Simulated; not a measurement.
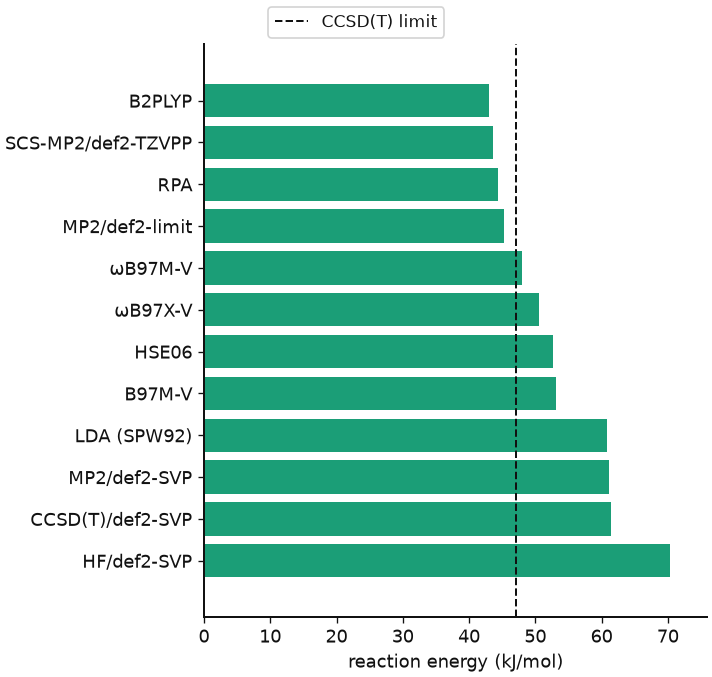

Electronic reaction energy of CH₄BFGe (F[B]1[CH2][GeH2]1) → CH₄BFGe ([F][GeH]1[BH][CH2]1) (SMILES in brackets) at several levels (functionals in def2-TZVPP unless a basis is named), isolated molecules at PBE0-D4 triple-zeta geometries, minima by their frequencies, no zero-point or thermal terms. The line is frozen-core CCSD(T) at the basis limit (MP2 extrapolated from triple and quadruple zeta, plus CCSD(T) less MP2 in a smaller set). B2PLYP and RPA hold a correlation term that converges slowly with the basis, so part of the distance to the limit is basis error. No dispersion term is added to B2PLYP and HSE06. The distance of SCS-MP2/def2-TZVPP, MP2/def2-SVP, CCSD(T)/def2-SVP and HF/def2-SVP to the limit includes basis error.

Which level comes closest to the line (CCSD(T) limit), and which misses most?

Closest ωB97M-V (48.0 kJ/mol), against 47.0 kJ/mol; farthest HF/def2-SVP (70.3 kJ/mol).

What range do the values span, the line included?

From 43.0 kJ/mol (B2PLYP) to 70.3 kJ/mol (HF/def2-SVP).

Known limits of this run: no scalar relativity up to krypton; outer-core shells are correlated without core-valence functions, which makes the correlated values less sure.
